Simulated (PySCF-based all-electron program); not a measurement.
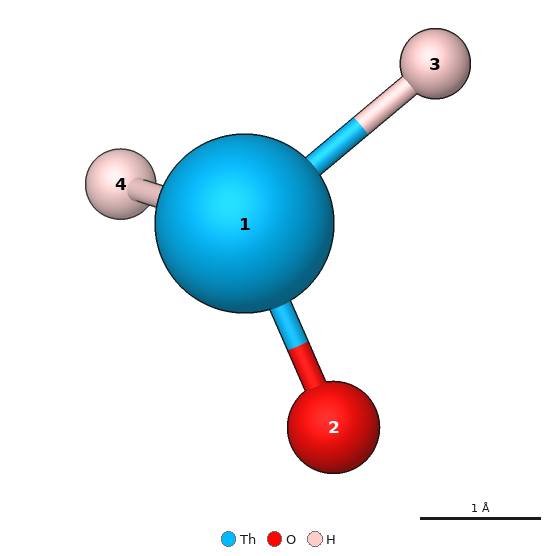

Figure made from data computed with PySCF-based all-electron program.

Orthographic view with a scale bar. Charge 0, singlet. Geometry: a fixed input geometry, not necessarily a minimum.

Give an XYZ file in the frame of the picture: x to the right, y up, z towards the viewer, origin at the mean of the atomic positions.

```xyz
4
H2OTh
Th  -0.33   0.01   0.52
O    0.42  -1.70   0.37
H    1.27   1.35   0.38
H   -1.36   0.34  -1.27
```
